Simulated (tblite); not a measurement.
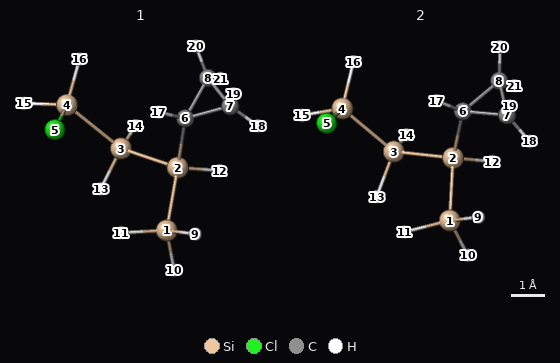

Two geometries of C$_{3}$H$_{13}$ClSi$_{4}$, drawn at one scale. One is the start of a relaxation, the other its converged end. The picture is a ball-and-stick view, seen at a tilt.

All numbers below come from GFN2-xTB geometry optimisation, gas phase (tblite). 

Which of the two is the end point?

Structure 1 is the relaxed one. The energy falls by 0.742 eV in 151 geometry steps. The largest move after the best rigid fit is that of H20, 0.77 Å. Largest moves by element: H 0.77 Å, C 0.37 Å, Si 0.36 Å, Cl 0.34 Å. Among the contacts that change: Si2–Si3 2.212 → 2.340 Å, Si3–Si4 2.194 → 2.317 Å, Si1–Si2 2.239 → 2.325 Å, Si4–Cl5 2.110 → 2.043 Å. Among the angles between lasting bonds that change: Si3–Si4–H15 108.2° → 118.5°, Si3–Si2–C6 114.8° → 105.7°, Si2–C6–C7 111.6° → 120.5°. Groups turn about Si2–C6 by about 20°. The run took 2 s on 1 thread of Intel(R) Xeon(R) 6975P-C, with other jobs on the host.
